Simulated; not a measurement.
# (CaSe)3(AgBr)1 [001] superlattice, started as rocksalt type: from the cell to its phonons

Task: relax (CaSe)3(AgBr)1 [001] superlattice, started as rocksalt type, then find its harmonic phonons.

Method: DFT PBEsol, scalar-relativistic, plane waves, PAW.

The structure was built from a prototype and need not be the compound's stable phase.

**1. The starting structure**

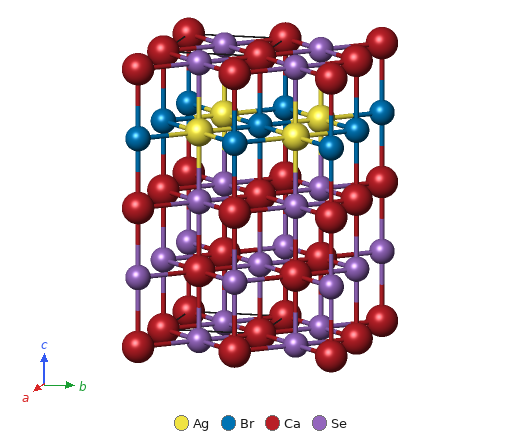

The cell as given, slightly off an axis (silver yellow, bromine blue, calcium red, selenium purple). 2×2×1 cells are drawn. Some periodic images of atoms are drawn too.

**2. Relaxation**

The cell and atoms are relaxed, since residual forces and stress would shift the frequencies.

File input.yaml:

```yaml
crystal:
  lattice:
    - [2.94125, 2.94125, 0.0]
    - [-2.94125, 2.94125, 0.0]
    - [0.0, 0.0, 11.765]
  atoms:
    - { symbol: Ag, position: [0.5, 0.5, 0.75] }
    - { symbol: Br, position: [1.0, 0.0, 0.75] }
    - { symbol: Ca, position: [0.0, 0.0, 0.0] }
    - { symbol: Ca, position: [0.5, 0.5, 0.25] }
    - { symbol: Ca, position: [0.0, 0.0, 0.5] }
    - { symbol: Se, position: [0.5, 0.5, 0.0] }
    - { symbol: Se, position: [1.0, 0.0, 0.25] }
    - { symbol: Se, position: [0.5, 0.5, 0.5] }
kpoints:
  mp_grid: { grid: [6, 6, 2] }
hamiltonian:
  xc: pbesol
scf:
  occupations: { method: gaussian, width: 0.02 }
output:
  forces: true
  stress: true
  eigenvalues: true
  write_density: true
  write_potential: true
  elf: true
  volumetric_format: npy
relax:
  adjacent_minimum: "off"
  f_tol: 0.005
  max_steps: 80
  cell: { stress_tol: 0.05 }
```

Command:

```bash
> dft run input.yaml --threads 8 --pin off --max-ram 14336MiB --backend cpu --events-out ev --progress --plain --runs-dir out
```

Numbers of over 12 decimals in the logs are rounded to 6 here.

What it wrote:

```text
Engine: dft, aarch64-unknown-linux-gnu
Pseudopotentials: kind: paw
Pseudopotential: Ag, paw, valence charge 19, recommended cutoff 420 eV (normal), Ag.paw
Pseudopotential: Br, paw, valence charge 7, recommended cutoff 420 eV (normal), Br.paw
Pseudopotential: Ca, paw, valence charge 10, recommended cutoff 420 eV (normal), Ca.paw
Pseudopotential: Se, paw, valence charge 16, recommended cutoff 420 eV (normal), Se.paw
Functional definition: PBEsol
  exchange = pbesol_x
  correlation = pbesol_c
Crystal: 8 atoms, lattice volume = 203.557 Å³
Basis set: ecut = 420 eV, 3943 PW (Γ), exchange–correlation on 60×60×160 points (8 copies of the dense FFT grid, shifted against one another)
Bands: 63, of which v1, the nominal top of the filled ones, is band 52 counted from 1 (51 counted from 0)
Symmetry: 16 space group operations
Space group: P4/mmm (ITA 123), of the structure as read, at distance tolerance 5.9e-5 Å
k-points: 20 of 72
Non-local potential: Ag, projectors of the file, l = 0: 3, l = 1: 2, l = 2: 2, l = 3: 1
Non-local potential: Br, projectors of the file, l = 0: 2, l = 1: 2, l = 2: 2
Non-local potential: Ca, projectors of the file, l = 0: 3, l = 1: 2, l = 2: 2
Non-local potential: Se, projectors of the file, l = 0: 2, l = 1: 2, l = 2: 3, l = 3: 1
PAW form: soft (Blöchl's): semilocal exchange-correlation on the pseudo side does not see the compensation charge
PAW frozen core: Ag, regenerated for the run's functional, and the local potential with it (the file was generated under x = pbe(κ = 0.804, μ = 0.219515), c = pbe(β = 0.066725))
PAW frozen core: Br, regenerated for the run's functional, and the local potential with it (the file was generated under x = pbe(κ = 0.804, μ = 0.219515), c = pbe(β = 0.066725))
PAW frozen core: Ca, regenerated for the run's functional, and the local potential with it (the file was generated under x = pbe(κ = 0.804, μ = 0.219515), c = pbe(β = 0.066725))
PAW frozen core: Se, regenerated for the run's functional, and the local potential with it (the file was generated under x = pbe(κ = 0.804, μ = 0.219515), c = pbe(β = 0.066725))
PAW one-centre angular grid: Ag, 590 points (default); XC on 64 Gauss nodes
PAW one-centre angular grid: Br, 110 points (default); XC on 64 Gauss nodes
PAW one-centre angular grid: Ca, 110 points (default); XC on 64 Gauss nodes
PAW one-centre angular grid: Se, 590 points (default); XC on 64 Gauss nodes
Initial density: superposition of atomic densities (neutral atoms: chi_scale 0, normalization atom), corrected by the library's trained network
Initial wavefunctions: pseudopotential atomic-orbital guess
Functional: x = pbesol(κ = 0.804, μ = 0.123457), c = pbesol(β = 0.046)
SCF iter   1: F=—  HF=-31925.346001 eV  |F-HF|=—  |Δ(HF+E_count)|=         —  Δρ=3.78e-3  dr2=3.28e-2  ethr=1.77e-3  ⟨swp⟩=10.6  Hψ=6074  notcnv=0  defer=5
preconditioner: auto → Resta (q_TF=auto, 2.439 Å⁻¹)  ε∞=4.9  [insulator: Δε(μ)=1.709 eV  Ē_g=8.518 eV  σ=0.020 eV  W_gap=1.00  n_scr=56 (ndim 8)  ℏωp=16.9 eV  f_vac=0.007  D(μ)=0.00/eV (n_scr^D=0)  ε∞_Penn≈4.9]
SCF iter   2: F=—  HF=-31925.337698 eV  |F-HF|=—  |Δ(HF+E_count)|=   8.30e-3  Δρ=1.57e-3  dr2=6.54e-3  ethr=3.15e-5  ⟨swp⟩=2.5  Hψ=2601  notcnv=0  defer=118
SCF iter   3: F=—  HF=-31925.336491 eV  |F-HF|=—  |Δ(HF+E_count)|=   1.21e-3  Δρ=6.58e-4  dr2=1.08e-3  ethr=6.29e-6  ⟨swp⟩=2.0  Hψ=1606  notcnv=0  defer=118
SCF iter   4: F=—  HF=-31925.336478 eV  |F-HF|=—  |Δ(HF+E_count)|=   1.31e-5  Δρ=1.74e-4  dr2=5.36e-5  ethr=1.04e-6  ⟨swp⟩=2.0  Hψ=1550  notcnv=0  defer=118
SCF iter   5: F=—  HF=-31925.336532 eV  |F-HF|=—  |Δ(HF+E_count)|=   5.44e-5  Δρ=5.64e-5  dr2=7.37e-6  ethr=5.16e-8  ⟨swp⟩=2.0  Hψ=2100  notcnv=0  defer=118
SCF iter   6: F=—  HF=-31925.336531 eV  |F-HF|=—  |Δ(HF+E_count)|=   6.19e-7  Δρ=1.95e-5  dr2=7.46e-7  ethr=7.09e-9  ⟨swp⟩=2.0  Hψ=2162  notcnv=0  defer=118
SCF iter   7: F=-31925.336532 eV  HF=-31925.336532 eV  |F-HF|=1.33e-8  |Δ(HF+E_count)|=   5.75e-7  Δρ=5.81e-6  dr2=9.35e-8  ethr=9.62e-11  ⟨swp⟩=15.6  Hψ=11279  notcnv=0
SCF 1 converged in 7 iterations: F = -31925.336532 eV  dr2 = 9.35e-8
  greatest PAW one-centre occupation: 1.001 electrons in one spin orbital (limit 2), on the Ag atom at site 0 (counted from 0), in its partial waves of l = 0
relax step   1: F+E_penalty+E_count = -31925.33653193 eV  Δ(F+E_penalty+E_count) = +0.000e0 eV  max|allowed force component| = 3.931e-1 eV/Å  Δτ_max = 0.0000 Å  P = -1.357 GPa  Ω = 203.557 Å³  (7 SCF iters, dr2 threshold 1.00e-7 eV, accepted)
Crystal: 8 atoms, lattice volume = 194.883 Å³
Basis set: ecut = 420 eV, 3823 PW (Γ), exchange–correlation on 60×60×160 points (8 copies of the dense FFT grid, shifted against one another)
Initial density: handed on by an earlier stage of this run
Initial wavefunctions: those handed on with the density
iter 1 solved again at ethr=1.59e-4 eV; its pass at ethr=3.10e-3 eV (dr2=1.65e-1 eV) is discarded
SCF iter   1: F=—  HF=-31925.444075 eV  |F-HF|=—  |Δ(HF+E_count)|=         —  Δρ=7.11e-3  dr2=1.69e-1  ethr=1.59e-4  ⟨swp⟩=2.8  Hψ=6499  notcnv=0
preconditioner: auto → Resta (q_TF=auto, 2.457 Å⁻¹)  ε∞=5.1  [insulator: Δε(μ)=1.467 eV  Ē_g=8.477 eV  σ=0.020 eV  W_gap=1.00  n_scr=56 (ndim 8)  ℏωp=17.2 eV  f_vac=0.000  D(μ)=0.00/eV (n_scr^D=0)  ε∞_Penn≈5.1]
SCF iter   2: F=—  HF=-31925.403985 eV  |F-HF|=—  |Δ(HF+E_count)|=   4.01e-2  Δρ=3.09e-3  dr2=1.99e-2  ethr=1.59e-4  ⟨swp⟩=3.5  Hψ=2039  notcnv=0  defer=1
SCF iter   3: F=—  HF=-31925.398492 eV  |F-HF|=—  |Δ(HF+E_count)|=   5.49e-3  Δρ=8.01e-4  dr2=1.61e-3  ethr=1.91e-5  ⟨swp⟩=3.1  Hψ=2475  notcnv=0  defer=94
SCF iter   4: F=—  HF=-31925.398495 eV  |F-HF|=—  |Δ(HF+E_count)|=   2.72e-6  Δρ=3.67e-4  dr2=3.63e-4  ethr=1.55e-6  ⟨swp⟩=2.1  Hψ=2132  notcnv=0  defer=96
SCF iter   5: F=—  HF=-31925.398462 eV  |F-HF|=—  |Δ(HF+E_count)|=   3.32e-5  Δρ=8.19e-5  dr2=2.00e-5  ethr=3.49e-7  ⟨swp⟩=2.0  Hψ=2202  notcnv=0  defer=97
SCF iter   6: F=—  HF=-31925.398463 eV  |F-HF|=—  |Δ(HF+E_count)|=   8.41e-7  Δρ=2.72e-5  dr2=1.70e-6  ethr=1.93e-8  ⟨swp⟩=2.4  Hψ=1832  notcnv=0  defer=97
SCF iter   7: F=-31925.398463 eV  HF=-31925.398463 eV  |F-HF|=3.16e-7  |Δ(HF+E_count)|=   7.41e-7  Δρ=8.51e-6  dr2=1.70e-7  ethr=7.69e-10  ⟨swp⟩=15.6  Hψ=11949  notcnv=0
the search or the solves at the SCF's close seem to have found levels that the self-consistency loop had missed (the run counts 1). By its estimate they hold under 1e-12 electrons; where the run keeps them, the occupations were computed again with them
SCF 2 converged in 7 iterations: F = -31925.398463 eV  dr2 = 1.70e-7
relax step   2: F+E_penalty+E_count = -31925.39846295 eV  Δ(F+E_penalty+E_count) = -6.193e-2 eV  max|allowed force component| = 1.894e-1 eV/Å  Δτ_max = 0.1302 Å  P = +0.810 GPa  Ω = 194.883 Å³  energy of the carried Pulay correction = +6.337e-4 eV  (7 SCF iters, dr2 threshold 8.00e-7 eV, accepted)
Crystal: 8 atoms, lattice volume = 197.122 Å³
Basis set: ecut = 420 eV, 3863 PW (Γ), exchange–correlation on 60×60×160 points (8 copies of the dense FFT grid, shifted against one another)
iter 1 solved again at ethr=5.33e-5 eV; its pass at ethr=3.10e-3 eV (dr2=5.54e-2 eV) is discarded
SCF iter   1: F=—  HF=-31925.428397 eV  |F-HF|=—  |Δ(HF+E_count)|=         —  Δρ=2.78e-3  dr2=5.37e-2  ethr=5.33e-5  ⟨swp⟩=3.1  Hψ=6005  notcnv=0
preconditioner: auto → Resta (q_TF=auto, 2.452 Å⁻¹)  ε∞=4.9  [insulator: Δε(μ)=1.911 eV  Ē_g=8.686 eV  σ=0.020 eV  W_gap=1.00  n_scr=56 (ndim 8)  ℏωp=17.1 eV  f_vac=0.002  D(μ)=0.00/eV (n_scr^D=0)  ε∞_Penn≈4.9]
SCF iter   2: F=—  HF=-31925.417591 eV  |F-HF|=—  |Δ(HF+E_count)|=   1.08e-2  Δρ=1.10e-3  dr2=5.67e-3  ethr=5.17e-5  ⟨swp⟩=4.0  Hψ=2202  notcnv=0  defer=4
SCF iter   3: F=—  HF=-31925.416247 eV  |F-HF|=—  |Δ(HF+E_count)|=   1.34e-3  Δρ=3.48e-4  dr2=3.25e-4  ethr=5.45e-6  ⟨swp⟩=2.6  Hψ=2089  notcnv=0  defer=4
SCF iter   4: F=—  HF=-31925.416198 eV  |F-HF|=—  |Δ(HF+E_count)|=   4.91e-5  Δρ=1.74e-4  dr2=6.25e-5  ethr=3.12e-7  ⟨swp⟩=2.0  Hψ=2273  notcnv=0  defer=4
SCF iter   5: F=—  HF=-31925.416181 eV  |F-HF|=—  |Δ(HF+E_count)|=   1.70e-5  Δρ=4.11e-5  dr2=3.20e-6  ethr=6.01e-8  ⟨swp⟩=2.0  Hψ=2290  notcnv=0  defer=4
SCF iter   6: F=-31925.416181 eV  HF=-31925.416181 eV  |F-HF|=6.70e-8  |Δ(HF+E_count)|=   5.86e-7  Δρ=1.18e-5  dr2=3.14e-7  ethr=7.69e-10  ⟨swp⟩=14.8  Hψ=11629  notcnv=0
SCF 3 converged in 6 iterations: F = -31925.416181 eV  dr2 = 3.14e-7
relax step   3: F+E_penalty+E_count = -31925.41618136 eV  Δ(F+E_penalty+E_count) = -1.772e-2 eV  max|allowed force component| = 7.348e-2 eV/Å  Δτ_max = 0.0333 Å  P = +0.185 GPa  Ω = 197.122 Å³  energy of the carried Pulay correction = +4.675e-4 eV  (6 SCF iters, dr2 threshold 8.00e-7 eV, accepted)
[...]
relax step   4: F+E_penalty+E_count = -31925.41808010 eV  Δ(F+E_penalty+E_count) = -1.899e-3 eV  max|allowed force component| = 8.128e-3 eV/Å  Δτ_max = 0.0096 Å  P = -0.006 GPa  Ω = 197.866 Å³  energy of the carried Pulay correction = +4.126e-4 eV  (5 SCF iters, dr2 threshold 3.37e-7 eV, accepted)
[...]
relax step   5: F+E_penalty+E_count = -31925.41836125 eV  Δ(F+E_penalty+E_count) = -2.811e-4 eV  max|allowed force component| = 7.613e-3 eV/Å  Δτ_max = 0.0010 Å  P = +0.014 GPa  Ω = 197.816 Å³  energy of the carried Pulay correction = +4.163e-4 eV  (5 SCF iters, dr2 threshold 7.26e-8 eV, accepted)
[...]
relax step   6: F+E_penalty+E_count = -31925.41841669 eV  Δ(F+E_penalty+E_count) = -5.544e-5 eV  max|allowed force component| = 1.444e-3 eV/Å  Δτ_max = 0.0016 Å  P = +0.004 GPa  Ω = 197.874 Å³  energy of the carried Pulay correction = +4.120e-4 eV  (6 SCF iters, dr2 threshold 3.62e-9 eV, accepted)
Initial wavefunctions: pseudopotential atomic-orbital guess (no wavefunctions were taken with the density)
iter 1 solved again at ethr=5.70e-7 eV; its pass at ethr=3.10e-3 eV (dr2=5.93e-4 eV) is discarded
SCF iter   1: F=—  HF=-31925.417926 eV  |F-HF|=—  |Δ(HF+E_count)|=         —  Δρ=3.08e-5  dr2=2.73e-7  ethr=5.70e-7  ⟨swp⟩=3.2  Hψ=9095  notcnv=0
eigensolver tolerance schedule: the retry pair's looser diagonalisation over-reported the residual by 2171.08 of it (diagonalisation noise at 0.67 of the residual, at the tolerance the schedule requests for it); recorded, not acted on — ethr = c·dr2/N_el stays at c = 1.0e-1
preconditioner: auto → Resta (q_TF=auto, 2.451 Å⁻¹)  ε∞=5.0  [insulator: Δε(μ)=1.846 eV  Ē_g=8.599 eV  σ=0.020 eV  W_gap=1.00  n_scr=56 (ndim 8)  ℏωp=17.1 eV  f_vac=0.002  D(μ)=0.00/eV (n_scr^D=0)  ε∞_Penn≈5.0]
SCF iter   2: F=—  HF=-31925.417950 eV  |F-HF|=—  |Δ(HF+E_count)|=   2.44e-5  Δρ=1.56e-5  dr2=8.99e-8  ethr=2.63e-10  ⟨swp⟩=3.0  Hψ=2590  notcnv=0
SCF iter   3: F=—  HF=-31925.417950 eV  |F-HF|=—  |Δ(HF+E_count)|=   1.10e-7  Δρ=5.00e-6  dr2=7.28e-9  ethr=8.64e-11  ⟨swp⟩=2.0  Hψ=2149  notcnv=0
SCF iter   4: F=—  HF=-31925.417950 eV  |F-HF|=—  |Δ(HF+E_count)|=   1.18e-8  Δρ=4.79e-7  dr2=1.82e-10  ethr=7.00e-12  ⟨swp⟩=2.0  Hψ=2288  notcnv=0
SCF iter   5: F=-31925.417950 eV  HF=-31925.417950 eV  |F-HF|=3.64e-12  |Δ(HF+E_count)|=  4.73e-11  Δρ=6.09e-8  dr2=5.66e-12  ethr=1.00e-12  ⟨swp⟩=6.8  Hψ=5933  notcnv=0
SCF 7 converged in 5 iterations: F = -31925.417950 eV  dr2 = 5.66e-12
relax step   7: F+E_penalty+E_count = -31925.41795005 eV  Δ(F+E_penalty+E_count) = +4.666e-4 eV  max|allowed force component| = 1.416e-3 eV/Å  Δτ_max = 0.0000 Å  P = +0.006 GPa  Ω = 197.874 Å³  stress off target by 7.15e-3 GPa  SCF on the basis re-selected at this cell (its energy is not comparable with the rows above)  (5 SCF iters)
basis re-selected at this cell: Δ(F+E_penalty+E_count) = +4.666e-4 eV, ΔP = +0.001 GPa vs the last step (what re-selecting the basis moved, of the pressure what is left beyond the Pulay correction that the steps carried, after the strain that the cell walked since its last selection, with what the two solves' SCF thresholds leave and, on support functions, any second-order correction that the steps lacked; it is no m [...]
SCF converged after 5 iterations
Free energy (F): -31925.417950 eV
Harris-Foulkes:  -31925.417950 eV  (|F-HF|=3.64e-12)
Internal energy: -31925.417950 eV  (E = F + TS)
E sigma→0 (E₀):  -31925.417950 eV
Fermi energy:    8.605488 eV
--- Per-component energies (eV) ---
  E_band       = -1880.056143
  E_kinetic    = 1857.257884
  E_local      = -13011.325279  (includes V_loc(G=0)·N_el)
  E_nonlocal   = -1430.486002
  E_hartree    = 5908.726906
  E_xc         = -1165.785520
  E_vxc        = -1147.601015  (∫ρ·V_xc dr)
  E_paw        = -14152.706173  (= ΣΔE_a)
  E_vpaw       = 34.646026  (= ΣTr[D̂ρ^β])
  E_aug_tail   = -0.001551  (compensation charges beyond the density's cutoff)
  E_ewald      = -9934.894959
  E_core_change = 3.796744  (= ΣΔE_core)
  E_smearing   = -0.000000  (= −TS)
  E_closure    = -0.000000  (closes the sum)
  Σ components = -31925.417950   (vs F -31925.417950, Δ=0.00e0)
--- Forces (eV/Å), atoms counted from 1 ---
  atom   1  Ag     0.00000000    -0.00000000     0.00000000
  atom   2  Br     0.00000000     0.00000000     0.00000000
  atom   3  Ca    -0.00000000     0.00000000    -0.00141620
  atom   4  Ca    -0.00000000     0.00000000     0.00000000
  atom   5  Ca    -0.00000000     0.00000000     0.00141620
  atom   6  Se     0.00000000    -0.00000000    -0.00128873
  atom   7  Se    -0.00000000    -0.00000000     0.00000000
  atom   8  Se     0.00000000    -0.00000000     0.00128873
  max |Σ_I F_I| component: 2.17e-19 eV/Å
--- Stress (GPa, compression-positive) ---
        0.007149      -0.000000       0.000000
        0.000000       0.007149       0.000000
        0.000000       0.000000       0.002481
  P = ⅓ Tr σ = 0.0056 GPa (0.056 kbar)
--- Band table (eV; the first three rows and the last of 20) ---
  k-point 0: bands = [... 48 lower, 7.1710, 7.1710, 7.3561, 7.3561, 9.5288, 9.5857, 10.1535, 10.7769, ... 7 higher]
  k-point 1: bands = [... 48 lower, 7.0762, 7.0762, 7.4215, 7.4215, 9.5284, 10.1459, 10.4201, 10.7910, ... 7 higher]
  k-point 2: bands = [... 48 lower, 6.8366, 6.9225, 6.9910, 7.0986, 10.1030, 10.1891, 10.7009, 11.1900, ... 7 higher]
  k-point 19: bands = [... 48 lower, 5.9928, 6.4083, 6.4083, 6.5331, 10.0987, 10.0987, 10.8902, 11.3491, ... 7 higher]
--- Relaxed structure (6 steps of the walk, 6 accepted, 1 SCFs on fresh bases) ---
  F+E_penalty+E_count = -31925.41795005 eV   max|allowed force component| = 1.416e-3 eV/Å   (the final SCF, on the basis selected at the relaxed cell)
  cell:  # Å, volume = 197.8743 Å³
    - [2.936195, 2.936195, 0.0]
    - [-2.936195, 2.936195, 0.0]
    - [0.0, 0.0, 11.475981]
  atoms:
    - { symbol: Ag, position: [0.5, 0.5, 0.750000] }
    - { symbol: Br, position: [1.0, 0.0, 0.750000] }
    - { symbol: Ca, position: [0, 0, -0.0025795] }
    - { symbol: Ca, position: [0.5, 0.5, 0.250000] }
    - { symbol: Ca, position: [0, 0, 0.502580] }
    - { symbol: Se, position: [0.5, 0.5, -0.00892303] }
    - { symbol: Se, position: [1.0, 0.0, 0.250000] }
    - { symbol: Se, position: [0.5, 0.5, 0.508923] }
```

Run time: 19 s. Hardware: 8 threads of Arm Neoverse V2, shared host; peak memory 0.96 GiB; 2.3 min of CPU time.

Relaxation path:

```
step  energy less that of the first step (eV)  largest force component (eV/Å)  pressure (GPa)  volume (Å³)
   1                                   0.0000                          0.3931           -1.36       203.56
   2                                  -0.0619                          0.1894            0.81       194.88
   3                                  -0.0796                          0.0735            0.18       197.12
   4                                  -0.0815                          0.0081           -0.01       197.87
   5                                  -0.0818                          0.0076            0.01       197.82
   6                                  -0.0819                          0.0014            0.00       197.87
  7*                                  -0.0814                          0.0014            0.01       197.87
```

Relaxation steps marked * repeat the geometry before them on a plane-wave basis chosen anew for their cell, so energy and pressure can jump there.

The run keeps the 16 symmetry operations that it works with, so distortions that break them were not tested.

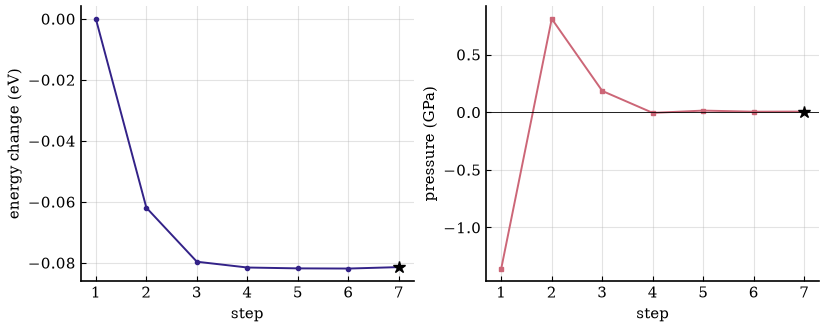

Energy and pressure along the relaxation. Stars mark steps on a basis chosen anew.

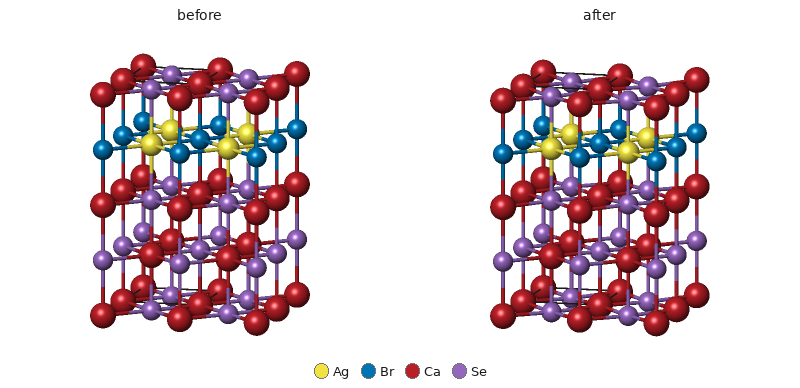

Before and after, at one scale.

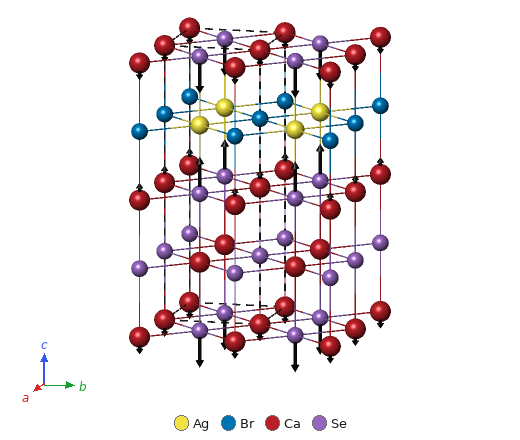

Displacements in the relaxation, exaggerated, measured against the changing cell; the longest in the cell stands for 0.10 Å. 2×2×1 cells are drawn. Some periodic images of atoms are drawn too.

```
conventional cell, symmetrised  before   after  change
                         a (Å)   4.160   4.152  -0.2 %
                         b (Å)   4.160   4.152  -0.2 %
                         c (Å)  11.765  11.476  -2.5 %
              volume (Å³/atom)   25.44   24.73  -2.8 %
```

The atoms that moved most (Å, as changes of fractional coordinates times the final cell):

```
atom     dx     dy      dz  length
 Se6  0.000  0.000  -0.102   0.102
 Se8  0.000  0.000   0.102   0.102
 Ca3  0.000  0.000  -0.030   0.030
 Ca5  0.000  0.000   0.030   0.030
```

This step gave:

```
pressure           : 0.005593 GPa
gap on the k-mesh  : 1.846 eV
volume per atom    : 24.73 Å³
direct gap on mesh : 2.107 eV
```

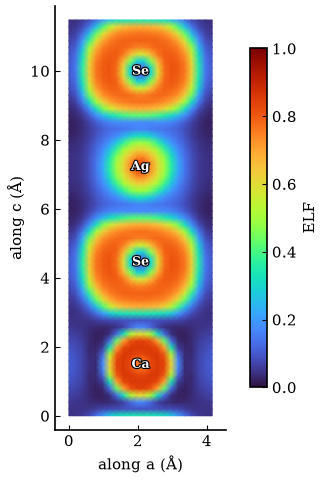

ELF in the ac plane at fractional y = 0.500, with atoms of Ag and Ca and Se within 0.2 Å of it. It is the smooth field of the valence electrons, not physical close to the nuclei. The map starts off the cell's origin, so that atoms lie inside it.

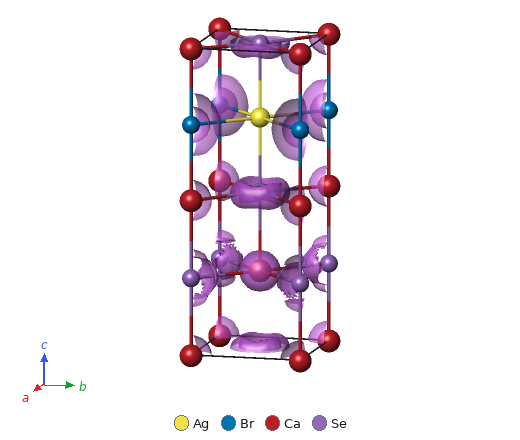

Surface of ELF = 0.8.

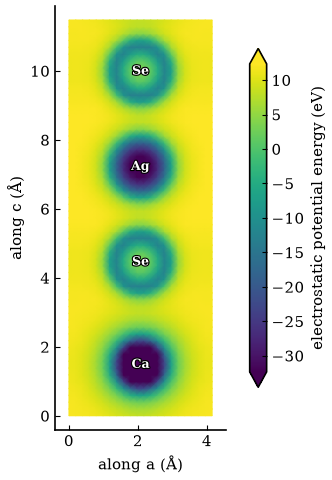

Electrostatic potential energy in the ac plane at fractional y = 0.500, with atoms of Ag and Ca and Se within 0.2 Å of it. With pseudopotentials it is smooth inside the atoms' cores, unlike the true potential. The map starts off the cell's origin, so that atoms lie inside it.

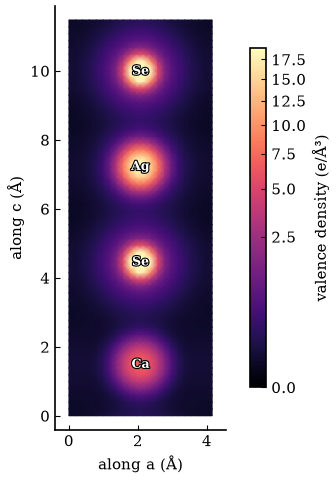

Valence density in the ac plane at fractional y = 0.500, with atoms of Ag and Ca and Se within 0.2 Å of it. It is the smooth field of the valence electrons, not physical close to the nuclei. The map starts off the cell's origin, so that atoms lie inside it. The colour scale is stretched toward low values.

In this step the volume went from 25.44 to 24.73 Å³/atom.

(Continued in part 2 of 3.)

[Logs are printed without paths, hosts, clocks, repeated set-up lines and the standing remarks that a program may print on its own settings, such as how far it seeks lower states.]

[Hosts, paths, dates, database ids (printed as entryN), source tags and the programs' standing remarks are cut or masked in the printed files.]
